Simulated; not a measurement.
# Run report: HfCl$_{4}$ (charge −1), single-point calculation

The run: single-point calculation of HfCl$_{4}$, charge −1, multiplicity 2. Method and program: wB97/def2-SVP, UKS, core potentials def2-SVP.

The geometry is that of the parent species in another charge or spin state. The geometry comes from this level: PBE0-D4/def2-TZVP.

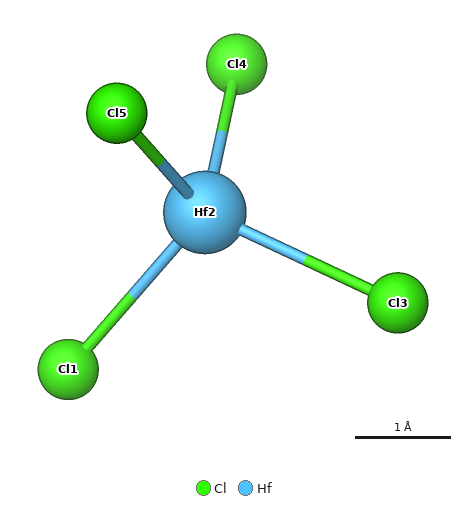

*The structure as given in the input (ball-and-stick view, seen at a tilt; atoms are numbered from 1 in the order of the input). Sticks mark near contacts.*

The input
```yaml
crystal:
  periodic: [false, false, false]
  atoms:
    - symbol: Cl
      position_ang: [-0.049920, -0.218520, 2.307050]
    - symbol: Hf
      position_ang: [0.000120, -0.000030, 0.000030]
    - symbol: Cl
      position_ang: [1.506260, -1.521760, -0.888040]
    - symbol: Cl
      position_ang: [-2.112190, -0.411630, -0.860750]
    - symbol: Cl
      position_ang: [0.655730, 2.151940, -0.558290]
basis:
  gaussian:
    orbitals: def2-SVP
magnetization:
  spin_polarized: true
  initial_magnetization: 1
total_charge: -1
hamiltonian:
  xc: {name: wB97, parameters: {omega: 0.15/bohr}}
```

Hardware: 1 thread of Arm Neoverse V2, 24 GiB of memory available, shared host.

Launched with:
```bash
dft run in.yaml --threads 1 --pin off --max-ram 3480MiB --events-out events.jsonl --progress --plain --runs-dir runs
```

The program's output
```
Functional definition: wB97
  name "wB97"
  parameter omega = 0.4/bohr
  parameter cx1 = 1.13116
  parameter cx2 = -2.74915
  parameter cx3 = 12.0900
  parameter cx4 = -5.71642
  parameter css1 = -2.55352
  parameter css2 = 11.8926
  parameter css3 = -26.9452
  parameter css4 = 17.0927
  parameter cos1 = 3.99051
  parameter cos2 = -17.0066
  parameter cos3 = 1.07292
  parameter cos4 = 8.88211
  exchange = spin_sum(e_x_unif_sr(omega)*poly(b97_u_x, 1, cx1, cx2, cx3, cx4)) + exact_x_lr(omega)
  correlation = spin_sum(e_c_pw_same_spin*poly(b97_u_same, 1, css1, css2, css3, css4))
      + integral(e_c_pw_opposite_spin*poly(b97_u_opposite, 1, cos1, cos2, cos3, cos4))
  with omega = 0.15/bohr from the input
1094 factors; their error is unknown
102 factors; integrals over basis functions are off by at most 1.2e-5 eV
mean field evaluation 1: about -51395.7649 eV, gradient 7.1e0 eV
mean field evaluation 2: about -51395.9861 eV, gradient 7.1e0 eV
mean field evaluation 4: about -51396.2418 eV, gradient 3.9e-1 eV
mean field evaluation 8: about -51396.1530 eV, gradient 1.7e-2 eV
mean field evaluation 16: about -51396.1531 eV, gradient 4.0e-3 eV
mean field evaluation 32: about -51396.1204 eV, gradient 2.6e0 eV
mean field evaluation 64: about -51395.7366 eV, gradient 2.9e0 eV
mean field -51396.16343821 eV, -1888.7741687834 hartree, gradient 2.5e-6 eV, S^2 0.751278; 12 other end points of the search recorded, 0 dependent functions left out
reference -51396.16341928 eV, -1888.7741680877 hartree; 41, 40 occupied and 63, 64 virtual orbitals, 1094 factors
Total energy: -51396.16341928 eV, -1888.7741680877 hartree
```

Results in brief

```csv
quantity,value
outcome,converged
total energy,−1888.774168 hartree
basis functions,104
⟨S²⟩,0.751
SCF solution under orbital rotations,stable
wall time,4.9 min
peak memory,0.46 GiB
```
